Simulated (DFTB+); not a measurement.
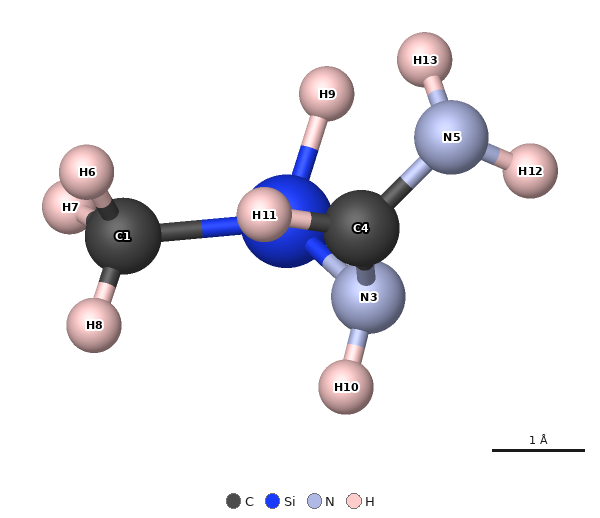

Figure 1. The input geometry (ball-and-stick view, seen at a tilt; atoms are numbered from 1 in the order of the input). Bond lengths as drawn: C–H 1.05 to 1.14 Å, C–N 1.40 to 1.44 Å, C–Si 1.81 Å, H–N 1.01 to 1.04 Å, H–Si 1.47 Å and N–Si 1.59 Å.

## Energy and gradient calculation of C₂H₈N₂Si

The run: energy and gradient calculation of C₂H₈N₂Si. Method and program: GFN2-xTB, R-SCC, dispersion built in (DFTB+ 25.1).

The geometry: force field.

## The input (dftb_in.hsd)
```
# GFN2-XTB energy and gradient
Geometry = GenFormat {
  <<< "geo.gen"
}

Hamiltonian = xTB {
  Method = "GFN2-xTB"
  SCCTolerance = 1e-09
}

Analysis = {
  PrintForces = Yes
}

Options = {
  WriteResultsTag = Yes
}

InputVersion = 25.1
```

## File geo.gen
```
13 C
C Si N H
   1  1     -1.930900      0.137900     -0.434700
   2  2     -0.344600     -0.603000     -0.873800
   3  3      0.486800     -1.128300      0.372800
   4  1      0.991900      0.058300      1.009300
   5  3      2.228500      0.479300      0.511000
   6  4     -1.847000      1.227100     -0.098700
   7  4     -2.605700      0.210400     -1.320000
   8  4     -2.453600     -0.363100      0.332600
   9  4      0.430600      0.196900     -1.831700
  10  4     -0.003300     -1.724400      1.046100
  11  4      0.198800      0.807700      1.348700
  12  4      2.784500     -0.342900      0.324900
  13  4      2.084500      1.009100     -0.371700
```

Launch command:
```bash
dftb+ > run.log
```

## The program's output
```
|  DFTB+ development version (commit: a23bfb2)

Reading input file 'dftb_in.hsd'
Parser version: 14

--------------------------------------------------------------------------------

Processed input in HSD format written to 'dftb_pin.hsd'

Starting initialization...
--------------------------------------------------------------------------------
OpenMP threads:              1
Chosen random seed:          970586411
Current stacksize:           unlimited
Mode:                        Static calculation
Self consistent charges:     Yes
SCC-tolerance:                 0.100000E-08
Max. scc iterations:                    100
Shell resolved Hubbard:      Yes
Spin polarisation:           No
Nr. of up electrons:            15.000000
Nr. of down electrons:          15.000000
Periodic boundaries:         No
Electronic solver:           Relatively robust
Mixer:                       Broyden mixer
Mixing parameter:                  0.200000
Nr. of chrg. vec. in memory:            100
Max. SCC-cycles:                        100
tblite library version:      0.3.0
-> parametrization:          GFN2-xTB
-> repulsion:                Yes
-> dispersion:               Yes
-> halogen bonding:          No
-> electrostatics:           Yes
   -> isotropic:             Yes
   -> anisotropic:           Yes
   -> third-order:           Yes
Electronic temperature:              0.950045E-03 H      0.258520E-01 eV
Initial charges:             Set automatically (system chrg:   0.000E+00)
Included shells:             C:  s, p
                            Si:  s, p, d
                             N:  s, p
                             H:  s
Extra options:
                             Mulliken analysis
                             Force calculation
Force type                   original

--------------------------------------------------------------------------------

***  Geometry step: 0

 iSCC Total electronic   Diff electronic      SCC error
    1   -0.15569629E+02    0.00000000E+00    0.14488664E+01
    2   -0.15863200E+02   -0.15569629E+02    0.10347921E+01
    3   -0.15941821E+02   -0.29357130E+00    0.85609906E+00
    4   -0.15938269E+02   -0.78621429E-01    0.66679169E+00
    5   -0.15950301E+02    0.35523480E-02    0.67650397E+00
    6   -0.15991256E+02   -0.12032205E-01    0.21534315E+00
    7   -0.15991740E+02   -0.40954451E-01    0.17341661E+00
    8   -0.15994654E+02   -0.48482249E-03    0.94647673E-01
    9   -0.15996513E+02   -0.29132663E-02    0.28341278E-01
   10   -0.15996941E+02   -0.18597178E-02    0.14875578E-01
   11   -0.15997111E+02   -0.42721583E-03    0.54133608E-02
   12   -0.15997150E+02   -0.17021470E-03    0.27834703E-02
   13   -0.15997166E+02   -0.38656097E-04    0.15483140E-02
   14   -0.15997154E+02   -0.16743299E-04    0.16415723E-02
   15   -0.15997155E+02    0.12654807E-04    0.10303303E-02
   16   -0.15997154E+02   -0.16652979E-05    0.10197734E-03
   17   -0.15997154E+02    0.13138917E-05    0.77189080E-04
   18   -0.15997154E+02    0.79501687E-07    0.19460535E-04
   19   -0.15997154E+02   -0.35180087E-06    0.74479520E-05
   20   -0.15997154E+02   -0.61395149E-07    0.55652065E-05
   21   -0.15997154E+02   -0.76843580E-08    0.60066435E-06
   22   -0.15997154E+02    0.87217344E-10    0.83596610E-07
   23   -0.15997154E+02   -0.21983659E-09    0.58546389E-07
   24   -0.15997154E+02   -0.26819968E-09    0.98648629E-08
   25   -0.15997154E+02   -0.22598101E-09    0.22866078E-08
   26   -0.15997154E+02    0.21714186E-10    0.26868036E-08
   27   -0.15997154E+02    0.36326497E-11    0.55825566E-09

Total Energy:                      -15.7905728677 H         -429.6833 eV
Extrapolated to 0K:                -15.7905728679 H         -429.6833 eV
Total Mermin free energy:          -15.7905728681 H         -429.6833 eV
Force related energy:              -15.7905728681 H         -429.6833 eV

--------------------------------------------------------------------------------
--------------------------------------------------------------------------------
SCC                                    +       0.01 ( 84.4%)       0.01 ( 83.3%)
--------------------------------------------------------------------------------
Missing                                +       0.00 ( 15.6%)       0.00 ( 16.7%)
Total                                  =       0.02 (100.0%)       0.02 (100.0%)
--------------------------------------------------------------------------------
```

## File detailed.out
```
Fermi distribution function

Calculation with static geometry

********************************************************************************
 iSCC Total electronic   Diff electronic      SCC error
   27   -0.15997154E+02    0.36326497E-11    0.55825566E-09
********************************************************************************

 Total charge:    -0.00000000

 Atomic gross charges (e)
 Atom           Charge
    1      -0.18931483
    2       0.41217759
    3      -0.32254421
    4      -0.01030163
    5      -0.30316160
    6       0.01980373
    7       0.01547406
    8       0.04001297
    9      -0.07410455
   10       0.15820790
   11      -0.04026460
   12       0.15804150
   13       0.13597366

Nr. of electrons (up):     30.00000000
Atom populations (up)
 Atom       Population
    1       4.18931483
    2       3.58782241
    3       5.32254421
    4       4.01030163
    5       5.30316160
    6       0.98019627
    7       0.98452594
    8       0.95998703
    9       1.07410455
   10       0.84179210
   11       1.04026460
   12       0.84195850
   13       0.86402634

l-shell populations (up)
 Atom Sh.   l       Population
    1   1   0       1.04781401
    1   2   1       3.14150082
    2   1   0       1.37945644
    2   2   1       1.99075069
    2   3   2       0.21761528
    3   1   0       1.34501812
    3   2   1       3.97752608
    4   1   0       1.11201963
    4   2   1       2.89828200
    5   1   0       1.34917386
    5   2   1       3.95398774
    6   1   0       0.98019627
    7   1   0       0.98452594
    8   1   0       0.95998703
    9   1   0       1.07410455
   10   1   0       0.84179210
   11   1   0       1.04026460
   12   1   0       0.84195850
   13   1   0       0.86402634

Orbital populations (up)
 Atom Sh.   l   m       Population  Label
    1   1   0   0       1.04781401  s
    1   2   1  -1       1.03061927  p_y
    1   2   1   0       1.02728511  p_z
    1   2   1   1       1.08359644  p_x
    2   1   0   0       1.37945644  s
    2   2   1  -1       0.87672446  p_y
    2   2   1   0       0.52362061  p_z
    2   2   1   1       0.59040562  p_x
    2   3   2  -2       0.03521164  d_xy
    2   3   2  -1       0.04947916  d_yz
    2   3   2   0       0.03240353  d_z2
    2   3   2   1       0.01969961  d_xz
    2   3   2   2       0.08082133  d_x2-y2
    3   1   0   0       1.34501812  s
    3   2   1  -1       1.29805978  p_y
    3   2   1   0       1.18357564  p_z
    3   2   1   1       1.49589067  p_x
    4   1   0   0       1.11201963  s
    4   2   1  -1       0.97461079  p_y
    4   2   1   0       1.07224952  p_z
    4   2   1   1       0.85142169  p_x
    5   1   0   0       1.34917386  s
    5   2   1  -1       1.34982086  p_y
    5   2   1   0       1.34315105  p_z
    5   2   1   1       1.26101583  p_x
    6   1   0   0       0.98019627  s
    7   1   0   0       0.98452594  s
    8   1   0   0       0.95998703  s
    9   1   0   0       1.07410455  s
   10   1   0   0       0.84179210  s
   11   1   0   0       1.04026460  s
   12   1   0   0       0.84195850  s
   13   1   0   0       0.86402634  s

Fermi level:                        -0.2703939616 H           -7.3578 eV
Band energy:                       -14.8700886418 H         -404.6357 eV
TS:                                  0.0000000004 H            0.0000 eV
Band free energy (E-TS):           -14.8700886422 H         -404.6357 eV
Extrapolated E(0K):                -14.8700886420 H         -404.6357 eV
Input / Output electrons (q):     30.0000000000     30.0000000000

Energy H0:                         -16.0379897447 H         -436.4159 eV
Energy SCC:                          0.0408354029 H            1.1112 eV
Total Electronic energy:           -15.9971543418 H         -435.3047 eV
Repulsive energy:                    0.2150775711 H            5.8526 eV
Total energy:                      -15.7905728677 H         -429.6833 eV
Extrapolated to 0:                 -15.7905728679 H         -429.6833 eV
Total Mermin free energy:          -15.7905728681 H         -429.6833 eV
Force related energy:              -15.7905728681 H         -429.6833 eV

Non-constrained calculation

SCC converged

Total Forces
    1     -0.045104183515      0.062610217537     -0.018568009989
    2     -0.024168055879      0.031041558265     -0.102956943236
    3      0.058907835597     -0.065486756765      0.113566021244
    4     -0.019618152090      0.013092729676      0.001038457208
    5     -0.018038830001      0.016684263483     -0.009832032006
    6     -0.000579370739     -0.023277141166     -0.006142698953
    7      0.005890302517     -0.003050434853      0.012387166126
    8     -0.010148005929     -0.011781554642      0.014393862670
    9     -0.002821847469     -0.002978343821     -0.000323003220
   10      0.010305827530     -0.001349825509     -0.005759098799
   11      0.028873272133     -0.012081839485     -0.010809946805
   12      0.002264125208     -0.001194315230     -0.002029129646
   13      0.014237082638     -0.002228557488      0.015035355407

Maximal derivative component:        0.113566E+00 au

Dipole moment:   -0.65049451   -0.16141255   -0.60511670 au
Dipole moment:   -1.65339226   -0.41026981   -1.53805336 Debye
```

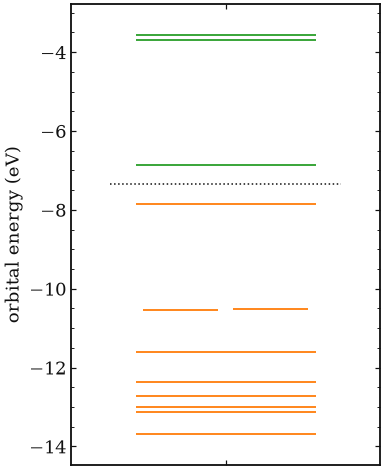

Figure 2. Orbital energies near the frontier; the dotted line parts filled from empty levels, and levels within 0.02 eV of each other stand side by side. Highest filled −7.85 eV, lowest empty −6.87 eV, 0.98 eV apart.

## Key numbers

```csv
quantity,value
outcome,converged
Mermin free energy,−15.790573 hartree
basis functions,33
largest force,7.390 eV/Å
HOMO,−7.85 eV
LUMO,−6.87 eV
dipole moment,2.30 D
hardware,"1 thread of Intel Xeon (Granite Rapids), 32 GiB of memory available, shared host"
peak memory,0.071 GiB
```

## Notes

Settings chosen away from the usual ones: scf_conv.

Cost: the DFTB+ run behind this (13 atoms in its input) took 0.06 s of wall time on one thread of Intel Xeon 6975P-C (Granite Rapids). The machine was shared with other jobs.
